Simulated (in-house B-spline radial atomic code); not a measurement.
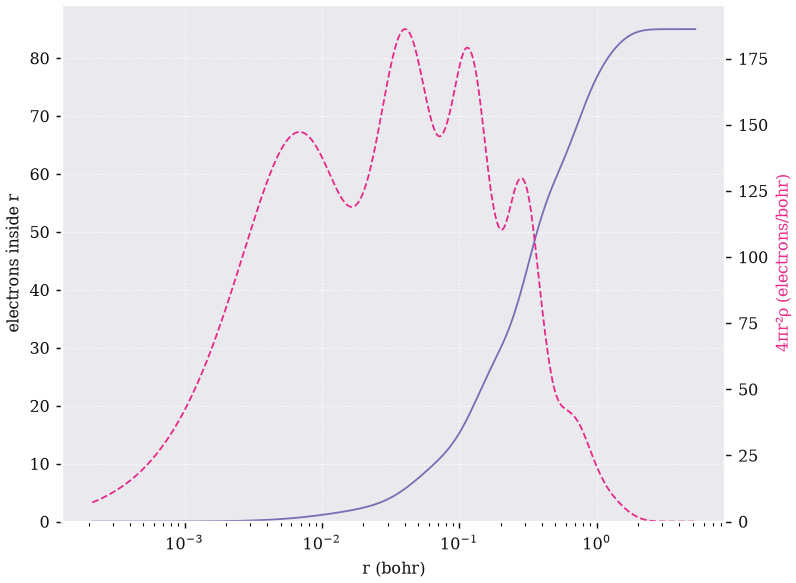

System: the plutonium ion Pu⁹⁺, configuration [Xe] 4f14 5d10 5f3 6s2 6p2 (high spin). Theory: scalar-relativistic (spin-free one-electron X2C) revTPSS, spin-polarised, spherical fractional occupations, Fermi nucleus, basis-set limit (computed with an in-house B-spline radial code). Radial functions and radii carry no picture-change correction.

The plot shows the number of electrons inside radius r (solid) and the radial density 4πr²ρ (dashed).

Describe it and give its main numbers.

Answer. The count levels off at 85 electrons. Half of them lie within 0.302 bohr, 90 % within 0.992 bohr and 99 % within 1.82 bohr. The radial density has minima at 0.016, 0.072 and 0.20 bohr, where the count stands at 2.0, 10.8 and 30.2; these part the shells that the density resolves.

Time and hardware: the calculation behind this took 0.44 s of wall time on one thread (processor not recorded).
